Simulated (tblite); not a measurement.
## Geometry relaxation of C4H7N4PSi (part 1 of 2)

- system: C4H7N4PSi
- method: GFN2-xTB geometry optimisation, gas phase (tblite 0.8.0)

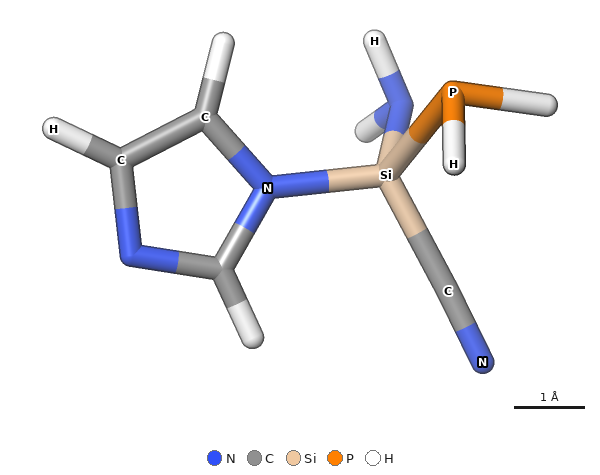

Figure 1. The structure as given in the input (stick view, seen at a tilt).

The input
```
{"job": {"kind": "relax", "xc": "GFN2-xTB", "basis": "xTB"}, "charge": 0, "multiplicity": 1}
N     -2.835900    -0.156100    -2.185200
C     -2.168800    -0.117800    -1.253200
Si    -1.014700    -0.070700     0.251500
N     -1.324000    -1.311900     1.371300
P     -1.465700     1.761700     1.449100
N      0.667900    -0.095600    -0.202700
C      1.737400    -0.062400     0.655800
C      2.849300    -0.122400    -0.153500
N      2.473900    -0.201800    -1.473900
C      1.149000    -0.177100    -1.467700
H     -1.029900    -2.215700     0.992800
H     -0.763300    -1.169900     2.214400
H     -2.874200     1.602300     1.492700
H     -1.474500     2.676500     0.359500
H      1.642200     0.010400     1.738200
H      3.884300    -0.122400     0.143200
H      0.540000    -0.215000    -2.362400
```

The first line tells a small driver script what to run in tblite; the rest is the geometry in Å.

Launch command:
```bash
OMP_NUM_THREADS=1 python <driver script> task.json out
```

Output
```
step      E/eV     max force
  0    -762.92067    1.870
  1    -763.03373    0.783
  2    -763.08702    0.736
  3    -763.10262    2.815
  4    -763.14162    0.846
  5    -763.15849    0.516
  6    -763.17292    0.280
  7    -763.18934    0.485
  8    -763.20054    0.487
  9    -763.21431    0.388
 10    -763.22452    0.287
 11    -763.23326    0.219
 12    -763.24094    0.214
 13    -763.24713    0.225
 14    -763.25162    0.245
 15    -763.25526    0.194
 16    -763.25892    0.152
 17    -763.26306    0.152
 18    -763.26658    0.140
 19    -763.26913    0.170
 20    -763.27135    0.152
 21    -763.27366    0.115
 22    -763.27613    0.145
 23    -763.27873    0.143
 24    -763.28121    0.141
 25    -763.28377    0.149
 26    -763.28664    0.136
 27    -763.28993    0.144
 28    -763.29235    0.120
 29    -763.29427    0.103
 30    -763.29588    0.100
 31    -763.29764    0.108
 32    -763.29913    0.083
 33    -763.30007    0.069
 34    -763.30066    0.059
 35    -763.30130    0.068
 36    -763.30225    0.092
 37    -763.30354    0.109
 38    -763.30467    0.075
 39    -763.30541    0.090
 40    -763.30593    0.062
 41    -763.30646    0.061
 42    -763.30697    0.061
 43    -763.30757    0.069
 44    -763.30825    0.060
 45    -763.30902    0.069
 46    -763.30968    0.053
 47    -763.31008    0.034
 48    -763.31030    0.033
 49    -763.31051    0.033
 50    -763.31073    0.036
 51    -763.31097    0.031
 52    -763.31121    0.040
 53    -763.31147    0.041
 54    -763.31174    0.043
 55    -763.31199    0.042
 56    -763.31221    0.035
 57    -763.31246    0.046
 58    -763.31280    0.048
 59    -763.31319    0.055
 60    -763.31352    0.042
 61    -763.31375    0.041
 62    -763.31394    0.034
 63    -763.31416    0.048
 64    -763.31437    0.051
 65    -763.31453    0.029
 66    -763.31462    0.022
 67    -763.31469    0.020
 68    -763.31477    0.029
 69    -763.31486    0.027
 70    -763.31496    0.026
 71    -763.31508    0.026
 72    -763.31524    0.029
 73    -763.31544    0.034
 74    -763.31565    0.037
 75    -763.31588    0.042
 76    -763.31618    0.046
 77    -763.31667    0.075
 78    -763.31730    0.106
 79    -763.31791    0.057
 80    -763.31836    0.251
 81    -763.31911    0.133
 82    -763.32012    0.065
 83    -763.32173    0.229
 84    -763.32354    0.185
 85    -763.32538    0.150
 86    -763.29130    1.404
 87    -763.32642    0.104
 88    -763.32715    0.084
 89    -763.30481    1.195
 90    -763.32857    0.087
 91    -763.32952    0.071
 92    -763.31615    0.990
 93    -763.33081    0.064
 94    -763.33159    0.055
 95    -763.33059    0.400
 96    -763.33284    0.074
 97    -763.33321    0.084
 98    -763.33383    0.122
 99    -763.33416    0.065
100    -763.33469    0.072
101    -763.33488    0.081
102    -763.33556    0.057
103    -763.33583    0.039
104    -763.33608    0.040
105    -763.33637    0.069
106    -763.33693    0.104
107    -763.33756    0.095
108    -763.33811    0.052
109    -763.33851    0.044
110    -763.33875    0.074
111    -763.33897    0.089
112    -763.33940    0.112
113    -763.34005    0.086
114    -763.34081    0.117
115    -763.34125    0.095
116    -763.34172    0.045
117    -763.34196    0.041
118    -763.34226    0.037
119    -763.34253    0.047
120    -763.34292    0.045
121    -763.34326    0.040
122    -763.34348    0.030
123    -763.34355    0.024
124    -763.34360    0.018
125    -763.34364    0.016
126    -763.34371    0.016
127    -763.34376    0.018
128    -763.34382    0.017
129    -763.34387    0.016
130    -763.34391    0.015
131    -763.34394    0.016
132    -763.34398    0.016
133    -763.34402    0.017
134    -763.34408    0.022
135    -763.34415    0.018
136    -763.34421    0.013
137    -763.34425    0.012
138    -763.34427    0.013
139    -763.34430    0.016
140    -763.34433    0.015
141    -763.34436    0.014
142    -763.34441    0.016
143    -763.34445    0.019
144    -763.34452    0.021
145    -763.34459    0.021
146    -763.34469    0.029
147    -763.34482    0.029
148    -763.34497    0.032
149    -763.34513    0.031
150    -763.34531    0.031
151    -763.34549    0.031
152    -763.34564    0.023
153    -763.34575    0.032
154    -763.34583    0.019
155    -763.34589    0.022
156    -763.34594    0.017
157    -763.34597    0.015
158    -763.34599    0.012
159    -763.34601    0.012
160    -763.34604    0.014
161    -763.34609    0.017
162    -763.34616    0.020
163    -763.34625    0.022
164    -763.34639    0.032
165    -763.34663    0.038
166    -763.34699    0.054
167    -763.34741    0.058
168    -763.34721    0.141
169    -763.34805    0.041
170    -763.34820    0.034
171    -763.34835    0.023
172    -763.34842    0.023
173    -763.34848    0.019
174    -763.34851    0.019
175    -763.34853    0.013
176    -763.34858    0.012
177    -763.34861    0.012
178    -763.34864    0.011
179    -763.34867    0.012
180    -763.34869    0.011
181    -763.34871    0.010
```

Trajectory as extended XYZ (Å, eV, eV/Å), 13 of the 182 frames kept, from step=0 to step=181
```
17
Properties=species:S:1:pos:R:3:forces:R:3 step=0 energy=-762.92067
N    -2.8359   -0.1561   -2.1852    0.1630   0.1400   0.4090
C    -2.1688   -0.1178   -1.2532    0.4520  -0.4600  -0.1020
Si   -1.0147   -0.0707    0.2515   -0.9230   1.2250  -0.4140
N    -1.3240   -1.3119    1.3713    0.6850  -1.1650   0.3360
P    -1.4657    1.7617    1.4491   -0.3860   0.6750  -0.1870
N     0.6679   -0.0956   -0.2027   -0.6470   0.0670  -0.2560
C     1.7374   -0.0624    0.6558    0.7790   0.0160  -0.4250
C     2.8493   -0.1224   -0.1535   -0.5690  -0.0520  -0.1020
N     2.4739   -0.2018   -1.4739   -0.9650   0.0840   0.6090
C     1.1490   -0.1771   -1.4677    1.8670   0.0050  -0.1000
H    -1.0299   -2.2157    0.9928   -0.4170   0.0300   0.3500
H    -0.7633   -1.1699    2.2144   -0.4880  -0.1530  -0.0660
H    -2.8742    1.6023    1.4927    0.6450   0.0490  -0.1880
H    -1.4745    2.6765    0.3595   -0.1080  -0.4390   0.4890
H     1.6422    0.0104    1.7382   -0.0700  -0.0200  -0.6700
H     3.8843   -0.1224    0.1432   -0.1680  -0.0070  -0.1570
H     0.5400   -0.2150   -2.3624    0.1510   0.0070   0.4750
17
Properties=species:S:1:pos:R:3:forces:R:3 step=15 energy=-763.25526
N    -2.7516   -0.1830   -2.1067   -0.0510  -0.0490  -0.1340
C    -2.0393   -0.2082   -1.2129   -0.0150  -0.0410   0.0330
Si   -0.9992   -0.0292    0.3234   -0.0360   0.0190  -0.0220
N    -1.2581   -1.3695    1.3630   -0.0580  -0.0070   0.0140
P    -1.4486    1.8353    1.4728   -0.0550   0.1620   0.0910
N     0.6527   -0.0076   -0.2683    0.0570  -0.0370   0.0210
C     1.7277   -0.0025    0.5865    0.0660  -0.0210   0.0670
C     2.8428   -0.1223   -0.1776    0.0550   0.0170   0.0010
N     2.4892   -0.2060   -1.4924    0.0040   0.0150   0.0080
C     1.1964   -0.1372   -1.5111   -0.0020  -0.0050  -0.0450
H    -1.1506   -2.3143    1.0297   -0.0140  -0.0020  -0.0090
H    -0.9744   -1.2990    2.3270   -0.0870  -0.0170   0.0120
H    -2.8222    1.6438    1.4703    0.0620  -0.0270   0.0120
H    -1.5109    2.7013    0.3853    0.0580  -0.1210   0.0270
H     1.5799    0.0561    1.6446    0.0660   0.0860   0.0520
H     3.8699   -0.1533    0.1251    0.0140  -0.0060  -0.0250
H     0.5892   -0.1924   -2.3886   -0.0630   0.0360  -0.1020
17
Properties=species:S:1:pos:R:3:forces:R:3 step=30 energy=-763.29588
N    -2.6770   -0.3325   -2.1253    0.0130  -0.0080  -0.0400
C    -1.9918   -0.2567   -1.2124   -0.0200  -0.0020  -0.0150
Si   -0.9865   -0.0291    0.3485    0.0480  -0.0090  -0.0740
N    -1.3501   -1.3790    1.3385    0.0050   0.0340  -0.0160
P    -1.3957    1.8245    1.5229   -0.0060   0.0570   0.0180
N     0.6736    0.0218   -0.2378    0.0160  -0.0340   0.0250
C     1.7781    0.0398    0.5847    0.0150  -0.0040  -0.0250
C     2.8665   -0.0992   -0.2170    0.0000   0.0320   0.0040
N     2.4716   -0.1947   -1.5201   -0.0500   0.0370   0.0320
C     1.1789   -0.1175   -1.5016   -0.0220  -0.0140   0.0580
H    -1.2346   -2.3213    1.0019    0.0040   0.0030   0.0920
H    -1.2681   -1.3128    2.3396   -0.0210  -0.0890  -0.0410
H    -2.7685    1.6512    1.5156   -0.0110  -0.0040   0.0200
H    -1.4321    2.6385    0.4018    0.0180   0.0640   0.0190
H     1.6810    0.1603    1.6469   -0.0040  -0.0310  -0.0820
H     3.9039   -0.1375    0.0498   -0.0090   0.0090  -0.0180
H     0.5438   -0.1439   -2.3660    0.0250  -0.0400   0.0430
17
Properties=species:S:1:pos:R:3:forces:R:3 step=45 energy=-763.30902
N    -2.6033   -0.3875   -2.1785    0.0370   0.0160   0.0480
C    -1.9624   -0.2738   -1.2370    0.0030   0.0140  -0.0310
Si   -0.9896   -0.0305    0.3488   -0.0430   0.0210  -0.0050
N    -1.3813   -1.3808    1.3271   -0.0130   0.0110   0.0240
P    -1.3682    1.8271    1.5451    0.0370  -0.0450   0.0370
N     0.6769   -0.0289   -0.2120   -0.0270   0.0170  -0.0470
C     1.7982    0.0359    0.5820   -0.0370  -0.0140  -0.0020
C     2.8724   -0.0521   -0.2441   -0.0140   0.0010   0.0000
N     2.4498   -0.1628   -1.5367    0.0180  -0.0060  -0.0180
C     1.1563   -0.1452   -1.4862    0.0410   0.0050  -0.0190
H    -1.2417   -2.3263    1.0109    0.0010   0.0090   0.0400
H    -1.4168   -1.3175    2.3303   -0.0050  -0.0220  -0.0290
H    -2.7435    1.6831    1.5459   -0.0290  -0.0130   0.0010
H    -1.3947    2.6954    0.4663    0.0220  -0.0060  -0.0390
H     1.7185    0.1357    1.6444   -0.0060   0.0070   0.0350
H     3.9153   -0.0508    0.0005    0.0110   0.0180  -0.0230
H     0.5070   -0.2090   -2.3369    0.0010  -0.0150   0.0290
17
Properties=species:S:1:pos:R:3:forces:R:3 step=60 energy=-763.31352
N    -2.5505   -0.3567   -2.2136   -0.0200   0.0150  -0.0120
C    -1.9411   -0.2581   -1.2505   -0.0160  -0.0110  -0.0130
Si   -0.9967   -0.0503    0.3539    0.0350   0.0050   0.0140
N    -1.4079   -1.3895    1.3383    0.0100  -0.0040  -0.0010
P    -1.3398    1.7961    1.5721   -0.0220  -0.0040  -0.0320
N     0.6667   -0.0549   -0.2185    0.0160  -0.0010   0.0020
C     1.7876    0.0480    0.5725    0.0020  -0.0120   0.0070
C     2.8629   -0.0114   -0.2560   -0.0080  -0.0370   0.0070
N     2.4408   -0.1463   -1.5467    0.0040  -0.0070   0.0040
C     1.1478   -0.1680   -1.4928    0.0020   0.0040  -0.0060
H    -1.2376   -2.3407    1.0586   -0.0010  -0.0100  -0.0010
H    -1.5007   -1.3027    2.3354   -0.0060  -0.0050   0.0030
H    -2.7197    1.6844    1.5491    0.0020   0.0040   0.0130
H    -1.3289    2.6655    0.4916    0.0190   0.0070   0.0110
H     1.7039    0.1455    1.6359    0.0130   0.0220   0.0010
H     3.9083    0.0161   -0.0204   -0.0240   0.0340   0.0020
H     0.4980   -0.2649   -2.3391   -0.0060   0.0000   0.0010
17
Properties=species:S:1:pos:R:3:forces:R:3 step=75 energy=-763.31588
N    -2.5613   -0.3010   -2.2252    0.0030   0.0030   0.0110
C    -1.9439   -0.2434   -1.2634   -0.0140  -0.0040   0.0240
Si   -0.9996   -0.0765    0.3494    0.0060   0.0070   0.0120
N    -1.3963   -1.4116    1.3436    0.0050  -0.0020  -0.0190
P    -1.3225    1.7655    1.5812   -0.0080   0.0080  -0.0050
N     0.6645   -0.0830   -0.2171   -0.0050   0.0240  -0.0040
C     1.7828    0.0666    0.5704    0.0020  -0.0330  -0.0060
C     2.8572    0.0153   -0.2595    0.0090   0.0230  -0.0020
N     2.4382   -0.1534   -1.5467    0.0020   0.0000   0.0000
C     1.1467   -0.2057   -1.4902   -0.0120   0.0140  -0.0070
H    -1.2317   -2.3689    1.0837    0.0060   0.0000  -0.0200
H    -1.5753   -1.3114    2.3272   -0.0080   0.0050  -0.0020
H    -2.7049    1.7064    1.5367    0.0010  -0.0140  -0.0050
H    -1.2616    2.6525    0.5174    0.0160   0.0000   0.0000
H     1.7000    0.1863    1.6320    0.0020   0.0090  -0.0150
H     3.9011    0.0931   -0.0335    0.0150  -0.0050   0.0360
H     0.4995   -0.3187   -2.3362   -0.0210  -0.0360   0.0020
```
